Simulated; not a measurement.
# Layer-resolved density of states of two layers of 1T-HfTe₂

The density of states of two layers of 1T-HfTe₂, projected onto the atoms of each layer (LDA, 12 × 12 k-points in the plane). Symbols along the top name the layers, the dashed line is the Fermi level. The brightest or darkest 1 % of values share one colour.

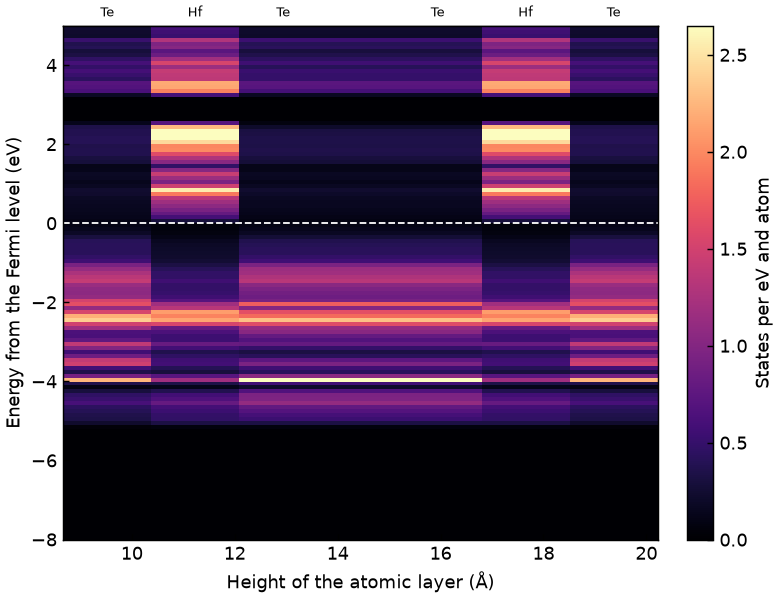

Within 1 eV of the Fermi level the Hf layers at 11.2 and 17.7 Å have the most states, 0.68 per eV and atom, and the Te layers at 9.5, 12.9, 15.9 and 19.4 Å the fewest, 0.24. Spin–orbit coupling is left out. The sheet is a model: the run doesn't tell whether it can be made.

Values given without a source come from calculations.

Run time: 2.2 min on 4 threads of Arm Neoverse N1, shared host (SCF, bands and DOS, LDA, HfTe2, 6 atoms, k-mesh 12×12×1, cutoff 420 eV).
